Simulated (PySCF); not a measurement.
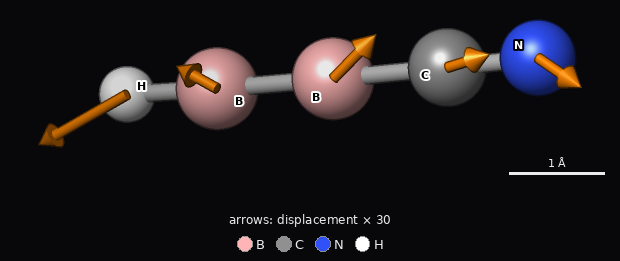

This is a relaxation of CHB2N. The starting structure is drawn; orange arrows show the displacements, 30 times their true length. The two geometries are superimposed by the best rigid fit.

Style: ball-and-stick. Shown from a free direction.

Method: RKS PBE0-D4/def2-TZVP, density fitting in PySCF 2.14.0. 

What did the optimiser do to the structure, and how much energy did it gain?

The H atom moves most after the best rigid fit: 0.041 Å. By element the largest moves are H 0.041 Å, B 0.023 Å, N 0.022 Å, C 0.019 Å. Among the contacts that change: B–B 1.486 → 1.521 Å, B–H 1.153 → 1.174 Å. After 6 geometry steps the energy has fallen by 0.67 kcal/mol.

Cost: the PBE0-D4/def2-TZVP relaxation behind this (5 atoms in its input) took 37 s on 2 threads of AMD EPYC 7B13. The host was shared with other jobs.
